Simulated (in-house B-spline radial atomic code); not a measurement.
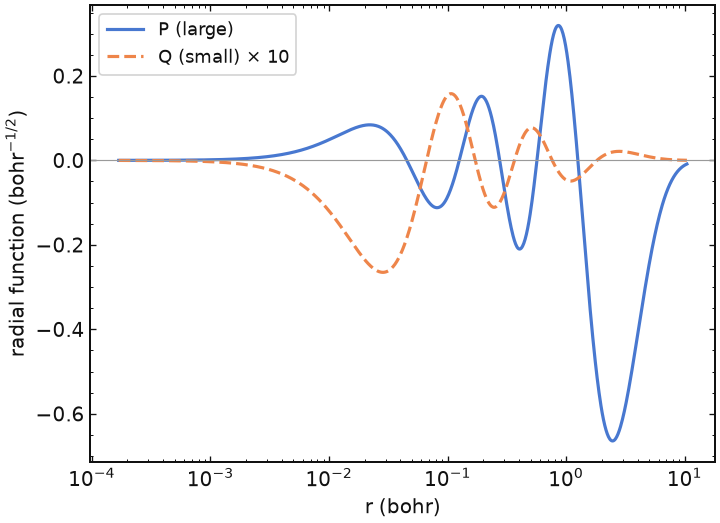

The neutral oganesson atom in the configuration [Rn] 5f14 6d10 7s2 7p6. Theory: Dirac-Coulomb LDA (Slater, VWN5), spherical fractional occupations, Fermi nucleus, basis-set limit (computed with an in-house B-spline radial code).

The plot shows the large and small radial components of the 7p3/2 spinor.

Question: Describe it and give its main numbers.

Answer: The spinor has κ = −2: the large component has l = 1 and 5 radial nodes (r = 0.0453, 0.125, 0.275, 0.567 and 1.25 bohr), the small one has l = 2. The small component carries 0.0077 % of the norm; ⟨r⟩ = 2.97 bohr and the eigenvalue is −5.70 eV.

Run time: the calculation behind this needed 4.1 s of wall time on one thread (processor not recorded).
